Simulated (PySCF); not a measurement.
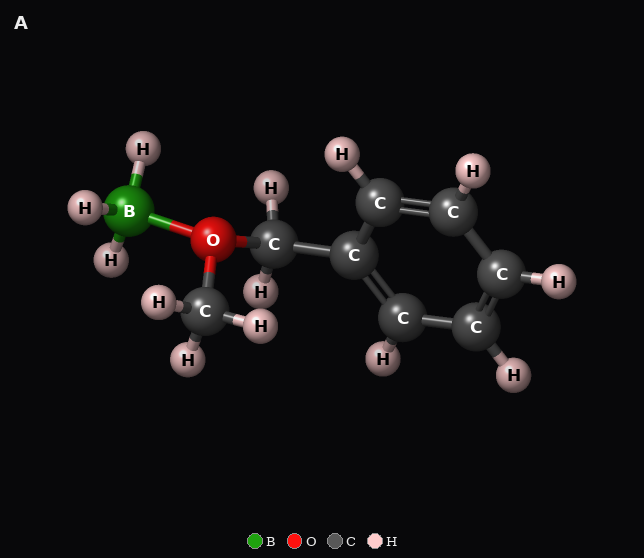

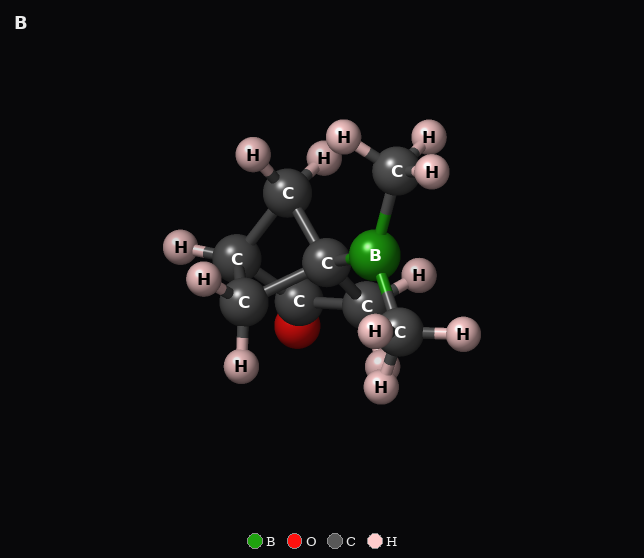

2 stationary structures of one formula. Geometries: GFN2-xTB. Electronic energies: PBE0/pcSseg-1 (PySCF 2.14.0), without zero-point energy. No frequency run is at hand to confirm each as a minimum. Each is one conformer, not always the lowest.

**Rank them by energy, lowest first.**

B is lowest; A lies 14.9 kcal/mol above it. A is `[BH3-][O+](C)Cc1ccccc1`, B is `CB(C)[C@]12CC(=O)[C@H](C1)C2`.

The geometry is semi-empirical. Around B such bond lengths and angles can be off by a tenth of an ångström or more and by several degrees, and values that hang on the shape move with them.

Time and hardware: of two timed runs behind this (PBE0/pcSseg-1 NMR shielding), the shorter took 99 s of wall time and the longer 1.7 min, on one thread of Arm Neoverse N1. Shared hosts.
